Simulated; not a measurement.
All numbers are computed, not measured: scalar-relativistic Kohn-Sham, PBE, spin-unpolarised, spherical densities, finite nucleus (the in-house radial solver). The occupation of the 3s shell is varied from Am⁸⁴⁺ ([Ne] 3s1) to Am⁸³⁺ ([Ne] 3s2), with spherical fractional occupations. Wanted, and plotted below: the total energy less the straight line between the end points, and the eigenvalue of 3s (the dashed line is minus the energy to take the whole electron out).

The curve is convex (below the straight line), with the largest deviation among the points computed, −21.63 eV, at 0.5. The end points differ by 13.06 keV, the energy to take the electron out. The eigenvalue, which is the slope of the energy (Janak's theorem), moves from −13.15 keV at 0 to −12.98 keV at 1; for a straight line it would stay constant, and a parabola would sag by an eighth of this change, scaled to a whole electron, 21.54 eV. Convexity is the delocalisation error: fractional charges are too low in energy.

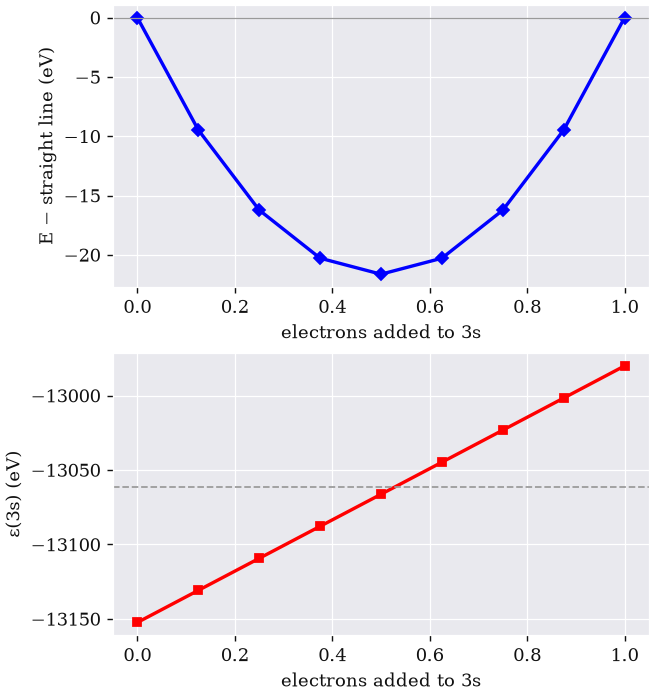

Time and hardware: 9 timed runs behind this took 0.05 to 0.06 s of wall time each (median 0.06 s), on one thread (processor not recorded).
